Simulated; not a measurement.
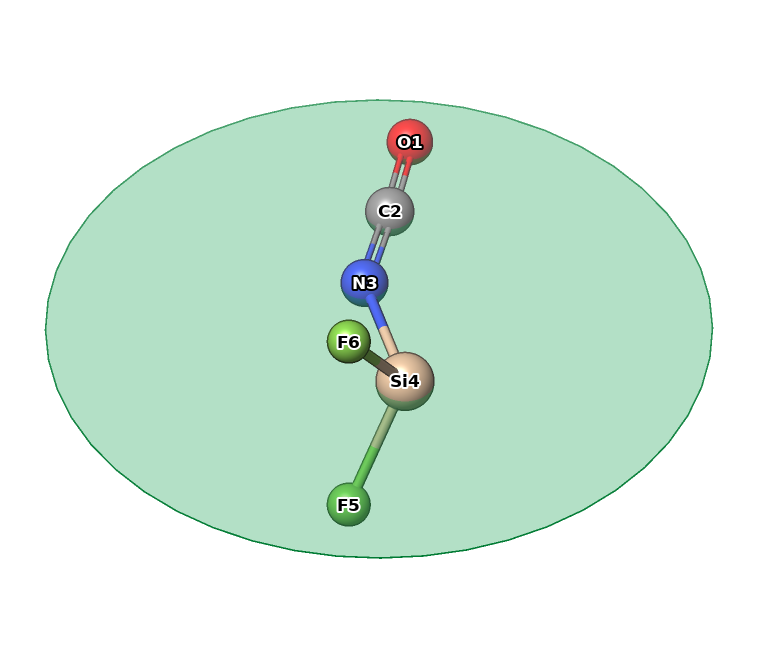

A disc through the centre of mass is drawn in. Atoms fade into the background with distance from the viewer. State: neutral, doublet. Computed geometry: PBE0-D4/def2-TZVP optimisation.

Q: Is the plane of the disc a mirror plane of the structure?

A: Yes. The reflection leaves O1, C2, N3, Si4 in place and moves F5 ↔ F6. The point group is Cs.

Timing: the PBE0-D4/def2-TZVP relaxation behind this (6 atoms in its input) took 33 s on 4 threads of Arm Neoverse V2. The host was shared, so the time is rough. The program was a development build.
